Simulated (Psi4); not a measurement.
# C2H2Cl2Sn (SMILES C#[C][SnH]([Cl])[Cl]): a chain of runs, part 2 of 2

Psi4 1.11.

### Step 5. The doublet anion: a single-point energy at UPBE/def2-SVPD (density fitting, core potential) (run 4)

The input, c2h2cl2sn.xyz:

```xyz
7
C2H2Cl2Sn
C     -1.705218     1.380989     0.396005
C     -0.765287     0.608280     0.232756
Sn     0.830802    -0.703618    -0.016487
Cl     0.146163    -2.417522    -1.507110
Cl     2.588891     0.480027    -1.081427
H     -2.533928     2.063439     0.533830
H      1.438745    -1.424379     1.411487
```

The input, c2h2cl2sn.py:

```python
import psi4

psi4.set_memory('1600 MB')
psi4.set_num_threads(1)
psi4.set_output_file('psi4.out', False)

with open('c2h2cl2sn.xyz') as f:
    atoms = ''.join(f.readlines()[2:])
mol = psi4.geometry('-1 2\n' + atoms + 'symmetry c1')

psi4.set_options({
    'basis': 'def2-SVPD',
    'reference': 'uks',
})

e, wfn = psi4.energy('pbe', return_wfn=True)
print(f'total energy {e:.8f} hartree = {e * 27.211386:.5f} eV')
```

On the command line:

```sh
python c2h2cl2sn.py
```

psi4.out:

```text
[...]
    !!!  WARNING: ECP capability is in beta. Please check occupations closely.  !!!
[...]
  Running in c1 symmetry.
[...]
  Nuclear repulsion =  354.575463854230520
[...]
  Multiplicity = 2
[...]
  Nalpha       = 36
  Nbeta        = 35
[...]
    Number of basis functions: 142
[...]
   @DF-UKS iter   1: -1210.39824757950282   -4.09863e-01   8.45211e-03 DIIS/ADIIS
[...]
   @DF-UKS iter  13: -1211.32383491301493   -3.02607e-08   5.57370e-07 DIIS
[...]
   @S^2 Observed:                7.511287639E-01
[...]
    Orbital Energies [Eh]
    ---------------------
    Alpha Occupied:
       1A   -100.458486     2A   -100.458359     3A     -9.768914
       4A     -9.760625     5A     -8.991273     6A     -8.991145
       7A     -6.819050     8A     -6.818920     9A     -6.813318
      10A     -6.813189    11A     -6.813141    12A     -6.813019
      13A     -4.746499    14A     -3.130470    15A     -3.126894
      16A     -3.124364    17A     -0.797478    18A     -0.797003
      19A     -0.792316    20A     -0.790943    21A     -0.789603
      22A     -0.561354    23A     -0.547758    24A     -0.525698
      25A     -0.361498    26A     -0.312332    27A     -0.196590
      28A     -0.169199    29A     -0.169048    30A     -0.122974
      31A     -0.121455    32A     -0.115088    33A     -0.109602
      34A     -0.107509    35A     -0.105437    36A      0.066147
[...]
  @DF-UKS Final Energy: -1211.32383491301493
   => Energetics <=
    Nuclear Repulsion Energy =            354.5754638542305202
    One-Electron Energy =               -2469.5182777679947321
    Two-Electron Energy =                 989.4108882433888539
    DFT Exchange-Correlation Energy =     -85.7919092426393632
    Empirical Dispersion Energy =           0.0000000000000000
    VV10 Nonlocal Energy =                  0.0000000000000000
    Total Energy =                      -1211.3238349130149345
[...]
 Multipole Moments:
 ------------------------------------------------------------------------------------
     Multipole            Electronic (a.u.)      Nuclear  (a.u.)        Total (a.u.)
 ------------------------------------------------------------------------------------
 L = 1.  Multiply by 2.5417464519 to convert [e a0] to [Debye]
 Dipole X            :          7.9847376           -8.4900471           -0.5053096
 Dipole Y            :        -10.1762596           10.4650128            0.2887532
 Dipole Z            :         23.1382535          -22.1802337            0.9580198
 Magnitude           :                                                    1.1209451
[...]
```

The script printed:

```text
total energy -1211.32383491 hartree = -32961.80044 eV
```

Run time: 12 s. Hardware: 1 thread of Intel Xeon 6975P-C (Granite Rapids), shared host; peak memory 0.81 GiB.

### Step 6. The doublet anion: a geometry optimisation at UPBE/def2-SVPD (density fitting, core potential) (run 5)

The input, job.py:

```python
import psi4

psi4.set_memory(1600000000)
psi4.set_num_threads(1)
psi4.core.set_output_file('output.dat', False)

geom = psi4.geometry("""
-1 2
C     -1.705218     1.380989     0.396005
C     -0.765287     0.608280     0.232756
Sn     0.830802    -0.703618    -0.016487
Cl     0.146163    -2.417522    -1.507110
Cl     2.588891     0.480027    -1.081427
H     -2.533928     2.063439     0.533830
H      1.438745    -1.424379     1.411487
units angstrom
symmetry c1
""")

psi4.set_options({
    'reference': 'uks',
    'geom_maxiter': 50,
})

E, wfn = psi4.optimize('pbe/def2-SVPD', molecule=geom, return_wfn=True)
print(f'pbe/def2-SVPD energy: {E:.10f} Eh')
print(geom.to_string(dtype='xyz', units='Angstrom'))
for k, v in sorted(psi4.core.scalar_variables().items()):
    print(f'{k:45s} {v:18.10f}')
```

On the command line:

```sh
python job.py
```

output.dat (excerpt; [...] marks lines left out):

```text
[...]
  Running in c1 symmetry.
[...]
  Nuclear repulsion =  354.575463854230520
[...]
  Multiplicity = 2
[...]
  Nalpha       = 36
  Nbeta        = 35
[...]
    Number of basis functions: 142
[...]
   @DF-UKS iter   1: -1210.39824757950282   -4.09863e-01   8.45211e-03 ADIIS/DIIS
[...]
   @DF-UKS iter   9: -1211.37280227572091   -2.50111e-12   4.46307e-09 DIIS
[...]
   @S^2 Observed:                7.514424251E-01
[...]
  @DF-UKS Final Energy: -1211.37280227572091
   => Energetics <=
    Nuclear Repulsion Energy =            326.6798758467679704
    One-Electron Energy =               -2413.7576061639483669
    Two-Electron Energy =                 961.3916345902503053
    DFT Exchange-Correlation Energy =     -85.6867065487907951
    Empirical Dispersion Energy =           0.0000000000000000
    VV10 Nonlocal Energy =                  0.0000000000000000
    Total Energy =                      -1211.3728022757209146
[...]
 Multipole Moments:
 ------------------------------------------------------------------------------------
     Multipole            Electronic (a.u.)      Nuclear  (a.u.)        Total (a.u.)
 ------------------------------------------------------------------------------------
 L = 1.  Multiply by 2.5417464519 to convert [e a0] to [Debye]
 Dipole X            :         14.9495431          -15.1922271           -0.2426840
 Dipole Y            :        -13.0877695           13.2527185            0.1649490
 Dipole Z            :          2.8386124           -2.5540729            0.2845395
 Magnitude           :                                                    0.4087376
[...]
  -Total Gradient:
     Atom            X                  Y                   Z
    ------   -----------------  -----------------  -----------------
       1        0.000084118130     0.000135836174     0.000065908455
       2       -0.000108494598    -0.000144234533    -0.000031760442
       3       -0.000005468372    -0.000006965546     0.000039458976
       4        0.000026081359     0.000030845364     0.000026819169
       5        0.000012083703     0.000020832152     0.000044207749
       6       -0.000022178959    -0.000007895301    -0.000013960874
       7       -0.000015664162    -0.000000662178     0.000028471692
[...]
    Final optimized geometry and variables:
    Molecular point group: c1
    Full point group: C1
    Geometry (in Angstrom), charge = -1, multiplicity = 2:
[...]
```

Run time: 4.9 min. Hardware: 1 thread of Intel Xeon 6975P-C (Granite Rapids), shared host; peak memory 0.96 GiB.

Step by step:

| step | energy from the first frame kept (eV) | largest force (eV/Å) |
| --- | --- | --- |
| 0 | 0.0000 | 2.7445 |
| 2 | -1.1540 | 0.2805 |
| 4 | -1.2656 | 0.2321 |
| 6 | -1.3200 | 0.1850 |
| 8 | -1.3307 | 0.0637 |
| 10 | -1.3317 | 0.0424 |
| 12 | -1.3319 | 0.0337 |
| 14 | -1.3321 | 0.0282 |
| 16 | -1.3322 | 0.0242 |
| 18 | -1.3322 | 0.0199 |
| 20 | -1.3323 | 0.0160 |
| 22 | -1.3324 | 0.0134 |
| 24 | -1.3324 | 0.0116 |
| 25 | -1.3325 | 0.0094 |

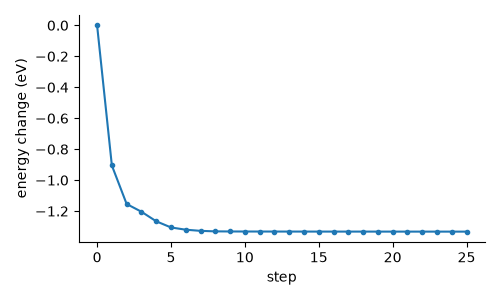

Energy along the run.

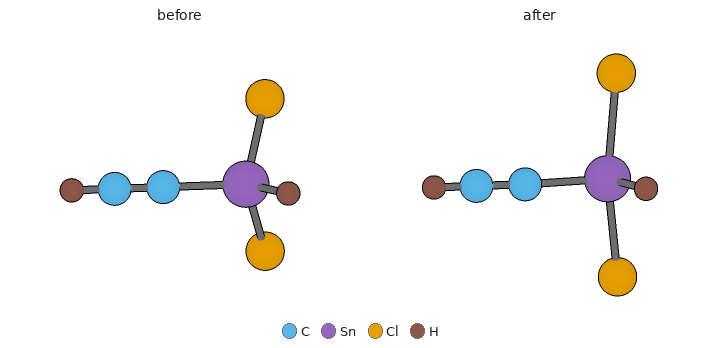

Before and after, at one scale.

After the run. Bond lengths: C1–C2 1.234 Å, C2–Sn3 2.172 Å, Sn3–Cl4 2.615 Å, Sn3–Cl5 2.616 Å, C1–H6 1.081 Å, Sn3–H7 1.766 Å. Angles: C1–C2–Sn3 172.7°, C2–Sn3–Cl4 99.0°, C2–Sn3–Cl5 98.9°, Cl4–Sn3–Cl5 153.8°, C2–C1–H6 178.8°, C2–Sn3–H7 101.8°, Cl4–Sn3–H7 97.4°, Cl5–Sn3–H7 97.4°.

### Step 7. What came out

This closing draws on all 2 parts.

| quantity | value |
| --- | --- |
| run 1, PBE/def2-SVPD: total energy at the end | -1211.30295 Eh |
| run 1, PBE/def2-SVPD: dipole moment | 2.98 D |
| run 1, PBE/def2-SVPD: HOMO energy | -7.64 eV |
| run 1, PBE/def2-SVPD: LUMO energy | -3.05 eV |
| run 1, PBE/def2-SVPD: HOMO–LUMO gap | 4.59 eV |
| doublet cation, run 2: total energy | -1210.92570 Eh |
| doublet cation, run 2: HOMO energy (highest over α and β) | -12.90 eV |
| doublet cation, run 2: LUMO energy (lowest over α and β) | -12.89 eV |
| doublet cation, run 2: ⟨S²⟩ | 0.752 |
| doublet cation, run 3: total energy at the end | -1210.92885 Eh |
| doublet cation, run 3: HOMO energy (highest over α and β) | -12.76 eV |
| doublet cation, run 3: LUMO energy (lowest over α and β) | -12.67 eV |
| doublet cation, run 3: ⟨S²⟩ | 0.752 |
| doublet anion, run 4: total energy | -1211.32383 Eh |
| doublet anion, run 4: HOMO energy (highest over α and β) | 1.80 eV |
| doublet anion, run 4: LUMO energy (lowest over α and β) | 2.26 eV |
| doublet anion, run 4: ⟨S²⟩ | 0.751 |
| doublet anion, run 5: total energy at the end | -1211.37280 Eh |
| doublet anion, run 5: HOMO energy (highest over α and β) | -0.74 eV |
| doublet anion, run 5: LUMO energy (lowest over α and β) | -0.06 eV |
| doublet anion, run 5: ⟨S²⟩ | 0.751 |
| adiabatic electron affinity (to the doublet anion, no zero-point term) | 1.901 eV |
| adiabatic ionisation energy (to the doublet cation, no zero-point term) | 10.180 eV |

The adiabatic electron affinity (to the doublet anion, no zero-point term) is 1.90 eV (44 kcal/mol). The adiabatic ionisation energy (to the doublet cation, no zero-point term) is 10.18 eV (235 kcal/mol). The optimisation (run 1, PBE/def2-SVPD) took 5 steps and changed the energy by -0.097 eV. The optimisation (doublet cation, run 3) took 20 steps and changed the energy by -0.086 eV. The HOMO (doublet anion, run 4) lies at positive energy, 1.80 eV, as semi-local functionals often give for anions; only total energies tell whether the electron is bound. The optimisation (doublet anion, run 5) took 26 steps and changed the energy by -1.332 eV.
